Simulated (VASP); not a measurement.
# The low-index faces of Sc, part 5 of 5

Which face of Sc is cheapest, and which holds its electrons hardest?

VASP 6.6.1; PBE; plane waves and PAW (Sc_sv).

So far. Step 5 (Vacuum level and density of states, 8 atoms, face …): The vacuum level lies 3.45 eV above the Fermi level at the upper face; both faces agree, as the slab has next to no dipole. Step 6 (Relaxing the slab, 12 atoms, face Sc(10-10)): The run ended after 11 ionic steps, 0.094 eV below its first step, once the forces on the free atoms met EDIFFG = -0.03.

## 7. Potential and states of the slab, 12 atoms, face Sc(10-10)

The input, INCAR:

```
SYSTEM = Sc
PREC = Normal
ENCUT = 320
EDIFF = 1E-06
NELM = 120
ISMEAR = 1
SIGMA = 0.15
LREAL = .FALSE.
ALGO = Fast
GGA = PE
NBANDS = 81
LASPH = .TRUE.
LORBIT = 11
LWAVE = .FALSE.
LCHARG = .TRUE.
KPAR = 4
IDIPOL = 3
LDIPOL = .TRUE.
DIPOL = 0.5 0.5 0.5
LVHAR = .TRUE.
LVACPOTAV = .TRUE.
NEDOS = 1500
```

The input, POSCAR:

```
Sc
1.0
    3.3202087953      0.0000000000      0.0000000000
    0.0000000000      5.1588569146      0.0000000000
    0.0000000000      0.0000000000     30.3353875339
Sc
12
Direct
    0.0000000000      0.0000000000      0.2487610669
    0.5000000000      0.0000000000      0.3391570330
    0.5000000000      0.5000000000      0.2819917288
    0.0000000000      0.0000000000      0.4365796979
    0.0000000000      0.5000000000      0.3727211169
    0.5000000000      0.0000000000      0.5315589415
    0.5000000000      0.5000000000      0.4684410585
    0.0000000000      0.0000000000      0.6272788831
    0.0000000000      0.5000000000      0.5634203021
    0.5000000000      0.0000000000      0.7180082712
    0.5000000000      0.5000000000      0.6608429670
    0.0000000000      0.5000000000      0.7512389331
```

The input, KPOINTS:

```
Automatic mesh
0
Gamma
9 6 1
0 0 0
```

Potentials, in the order of the species: Sc_sv (PBE family, release 64).

The run is started by

```
> mpirun -np 4 vasp_std
```

The log of the run:

```text
[... set-up lines as in an earlier step ...]
 entering main loop
       N       E                     dE             d eps       ncg     rms          rms(c)
DAV:   1     0.239680840774E+04    0.23968E+04   -0.50621E+04  4072   0.108E+03
DAV:   2     0.106720794225E+03   -0.22901E+04   -0.22631E+04  4304   0.678E+02
DAV:   3    -0.728395330928E+02   -0.17956E+03   -0.17248E+03  5368   0.261E+02
DAV:   4    -0.840298956836E+02   -0.11190E+02   -0.10703E+02  5296   0.547E+01
DAV:   5    -0.846707642365E+02   -0.64087E+00   -0.62462E+00  5376   0.118E+01    0.196E+01
RMM:   6    -0.122457404534E+03   -0.37787E+02   -0.15359E+02  4640   0.411E+01    0.186E+01
RMM:   7    -0.768497541545E+02    0.45608E+02   -0.14960E+01  3740   0.281E+01    0.101E+01
RMM:   8    -0.734637230370E+02    0.33860E+01   -0.16800E+01  4133   0.153E+01    0.601E+00
RMM:   9    -0.729526101208E+02    0.51111E+00   -0.40267E+00  4260   0.911E+00    0.448E+00
RMM:  10    -0.739467922674E+02   -0.99418E+00   -0.39912E+00  4763   0.631E+00    0.591E+00
RMM:  11    -0.725801643091E+02    0.13666E+01   -0.83770E-01  4490   0.408E+00    0.262E+00
RMM:  12    -0.723970954363E+02    0.18307E+00   -0.66148E-01  5091   0.187E+00    0.106E+00
RMM:  13    -0.724258480646E+02   -0.28753E-01   -0.22336E-01  5221   0.134E+00    0.120E+00
RMM:  14    -0.724180810545E+02    0.77670E-02   -0.12266E-01  4637   0.120E+00    0.880E-01
RMM:  15    -0.724072593748E+02    0.10822E-01   -0.47656E-02  5114   0.545E-01    0.524E-01
RMM:  16    -0.724053384093E+02    0.19210E-02   -0.33641E-02  5362   0.339E-01    0.204E-01
RMM:  17    -0.724058997611E+02   -0.56135E-03   -0.13171E-02  5384   0.192E-01    0.562E-02
RMM:  18    -0.724067478130E+02   -0.84805E-03   -0.77905E-03  4878   0.121E-01    0.542E-02
RMM:  19    -0.724070993469E+02   -0.35153E-03   -0.35888E-03  4553   0.813E-02    0.398E-02
RMM:  20    -0.724072220095E+02   -0.12266E-03   -0.23156E-03  4641   0.687E-02    0.334E-02
RMM:  21    -0.724073628596E+02   -0.14085E-03   -0.14497E-03  4124   0.428E-02    0.137E-02
RMM:  22    -0.724075380664E+02   -0.17521E-03   -0.78303E-04  3834   0.301E-02    0.918E-03
RMM:  23    -0.724076632210E+02   -0.12515E-03   -0.57901E-04  3624   0.212E-02    0.110E-02
RMM:  24    -0.724077444075E+02   -0.81187E-04   -0.29955E-04  3618   0.160E-02    0.840E-03
RMM:  25    -0.724078402425E+02   -0.95835E-04   -0.22302E-04  3548   0.129E-02    0.261E-03
RMM:  26    -0.724078934590E+02   -0.53217E-04   -0.13445E-04  3364   0.945E-03    0.466E-03
RMM:  27    -0.724079255335E+02   -0.32074E-04   -0.91347E-05  3049   0.762E-03    0.133E-03
RMM:  28    -0.724079427110E+02   -0.17178E-04   -0.57270E-05  2860   0.632E-03    0.121E-03
RMM:  29    -0.724079496421E+02   -0.69311E-05   -0.41845E-05  2766   0.533E-03    0.103E-03
RMM:  30    -0.724079542789E+02   -0.46368E-05   -0.25391E-05  2722   0.457E-03    0.542E-04
RMM:  31    -0.724079567305E+02   -0.24516E-05   -0.19536E-05  2685   0.386E-03    0.353E-04
RMM:  32    -0.724079580008E+02   -0.12703E-05   -0.11825E-05  2594   0.330E-03    0.333E-04
RMM:  33    -0.724079588906E+02   -0.88980E-06   -0.91366E-06  2327   0.275E-03
 [... a notice as in an earlier step ...]

   1 F= -.72407959E+02 E0= -.72407659E+02  d E =-.899879E-03
```

Wall time 1.8 min (4 MPI ranks of AMD EPYC 9R45, shared host); peak memory 1.5 GiB.

From OUTCAR (step 7):

```text
   NELECT =     132.0000    total number of electrons

 dipolmoment           0.000000      0.000000     -0.000000 electrons x Angstroem

 E-fermi :   0.6615

 k-point     1 :       0.0000    0.0000    0.0000
  band No.  band energies     occupation
    ...
     62       0.2342      2.00042
     63       0.3851      2.02567
     64       0.4462      2.06082
     65       0.5100      2.05235
     66       0.7021      0.56064
     67       0.7765      0.03819
     68       1.0969     -0.00032
     69       1.1346     -0.00008
     70       1.3299     -0.00000
     71       1.5239     -0.00000
    ...

  Total       -1.4422126     -3.0371044     -1.7860674      0.0000000      0.0000000      0.0000000
  in kB       -4.4470441     -9.3648728     -5.5073159      0.0000000      0.0000000      0.0000000
  external PRESSURE =      -6.4397443 kB  Pullay stress =       0.0000000 kB

 POSITION                                       TOTAL-FORCE (eV/Angst)
 -----------------------------------------------------------------------------------
      0.00000      0.00000      7.54626         0.000000      0.000000      0.019940
      1.66010      0.00000     10.28846         0.000000      0.000000      0.016088
      1.66010      2.57943      8.55433         0.000000      0.000000      0.009136
      0.00000      0.00000     13.24381         0.000000      0.000000     -0.001741
      0.00000      2.57943     11.30664         0.000000      0.000000      0.027756
      1.66010      0.00000     16.12505         0.000000      0.000000     -0.009326
      1.66010      2.57943     14.21034         0.000000      0.000000      0.009326
      0.00000      0.00000     19.02875         0.000000      0.000000     -0.027756
      0.00000      2.57943     17.09157         0.000000      0.000000      0.001741
      1.66010      0.00000     21.78106         0.000000      0.000000     -0.009136
      1.66010      2.57943     20.04693         0.000000      0.000000     -0.016088
      0.00000      2.57943     22.78912         0.000000      0.000000     -0.019940
 -----------------------------------------------------------------------------------
    total drift:                                0.000000      0.000000      0.000000

  FREE ENERGIE OF THE ION-ELECTRON SYSTEM (eV)
  ---------------------------------------------------
  free  energy   TOTEN  =       -72.4079588906 eV

  energy  without entropy=      -72.4070590117  energy(sigma->0) =      -72.40765893

 vacuum level on the upper side and lower side of the slab         4.196         4.196

[... 8 parts as in an earlier step ...]

[... 9 further parts left out ...]
```

This step gave:

```
electronic cycles                          : 33
free energy (TOTEN)                        : -72.4080 eV
energy at zero smearing                    : -72.4077 eV
Fermi energy                               : 0.6615 eV
dipole moment                              : 0, 0, 0 e·Å
vacuum levels                              : 4.196, 4.196 eV
work functions of the upper and lower face : 3.534, 3.534 eV
```

The planar average of the electrostatic potential oscillates, so the rows of the table below give means over windows of 2.87 Å about each position, cut where the curve ends. Its maxima inside the range that stand out by 2 % of the span (Å: eV): 9.4: -1.59, 12.2: -0.687, 15.2: -0.724, 18.1: -0.687, 20.9: -1.59. Its minima: 8.0: -6.32, 10.8: -6.03, 13.8: -6.38, 16.6: -6.38, 19.5: -6.03, 22.3: -6.32.

Zero at the Fermi level. Planar average of the electrostatic potential against height; means over each step:

```csv
height (Å),planar average of the electrostatic potential (eV)
1.44,3.54
4.30,3.43
7.17,-2.33
10.04,-3.89
12.91,-3.63
15.78,-3.67
18.65,-3.51
21.52,-4.00
24.39,1.52
27.26,3.53
30.13,3.54
```

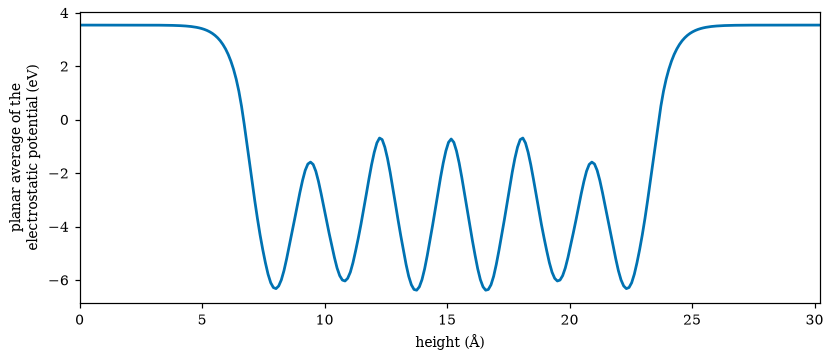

Planar average of the electrostatic potential against height.

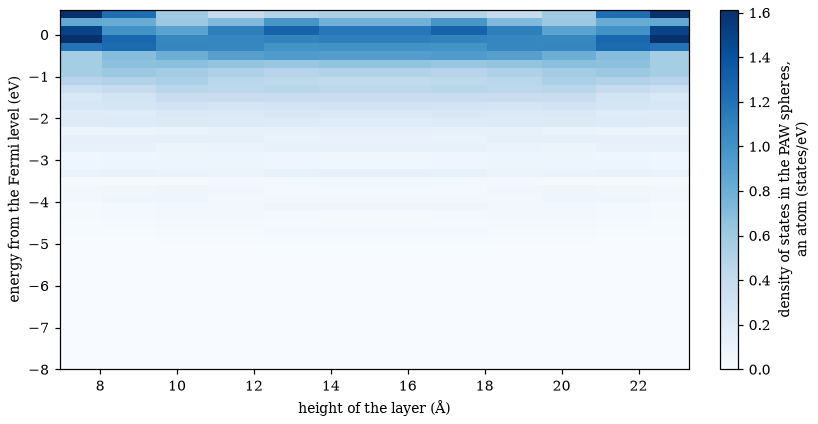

Density of states in the PAW spheres, an atom over height of the layer and energy from the Fermi level.

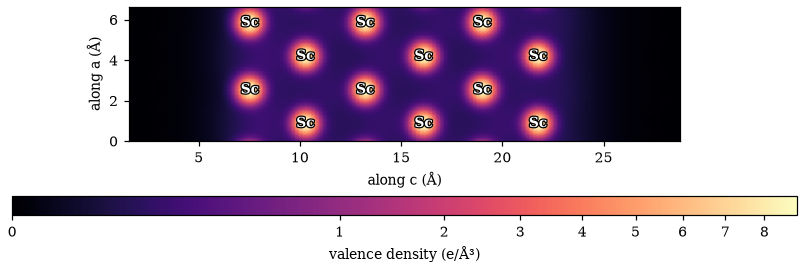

Valence density in the ca plane at fractional y = 0.000, with atoms of Sc within 0.2 Å of it. It is the smooth field of the valence electrons, not physical close to the nuclei. The map starts off the cell's origin, so that atoms lie inside it. The colour scale is stretched toward low values. The far vacuum is left out of the map.

The map of layer states is cut here 0.5 eV above the Fermi level, so it leaves out the states above that.

The vacuum level lies 3.53 eV above the Fermi level at the upper face; both faces agree, as the slab has next to no dipole.

The program found no field-free point at its default tolerance, but its printed level agrees with the flat part of the planar average.

On this mesh the fine structure of the density of states is sampling noise, and high empty states may be cut by the number of bands.

## 8. The faces side by side

This step: surfaces of a metal, PBE; plane waves and PAW (VASP 6.6.1).

This step runs nothing: it gathers the runs above.

Symmetric slabs, all atoms free. All faces:

| face | layers | area a surface atom (Å²) | work function (eV) | surface energy as cut (J/m²) | surface energy relaxed (J/m²) | change of the top spacing (%) |
| --- | --- | --- | --- | --- | --- | --- |
| Sc(0001) | 8 | 9.547 | 3.449 | 1.28 | 1.271 | -2.46 |
| Sc(10-10) | 12 | 17.13 | 3.534 | 1.245 | 1.201 | 5.18 |

Each surface energy is the slab's energy less its number of atoms times the bulk energy of -6.2480 eV, over twice the cell's area.

## 9. Results

| Property | Result |
| --- | --- |
| Sc(0001) | 1.27 J/m², 3.45 eV |
| Sc(10-10) | 1.20 J/m², 3.53 eV |

In words: The cheapest face is Sc(10-10) at 1.20 J/m², against 1.27 for Sc(0001). The work functions are 3.53 eV for Sc(10-10) and 3.45 eV for Sc(0001). The densest face does not have the highest work function here, against the usual rule. The densest face is not the cheapest here. The top spacing changes by -2.5 % on Sc(0001) and +5.2 % on Sc(10-10). Of the two ends of the prism face, the one with the short outer spacing was run. One thickness was run for each face, and bulk and slab meshes don't match, which leaves some hundredths of a J/m². The cells are 1 × 1 and can't reconstruct.

[Lines on the potential files, build, host, timing and source positions are cut from VASP's logs without a mark.]

[Logs are printed without paths, hosts, clocks, repeated set-up lines and the standing remarks that a program may print on its own settings, such as how far it seeks lower states.]

[Hosts, paths, dates, database ids (printed as entryN), source tags and the programs' standing remarks are cut or masked in the printed files.]

[Runs that stopped without an error message from VASP are left out.]

[In band tables of VASP the shares of atoms and orbitals are scaled to a sum of 1 inside the atoms' spheres.]
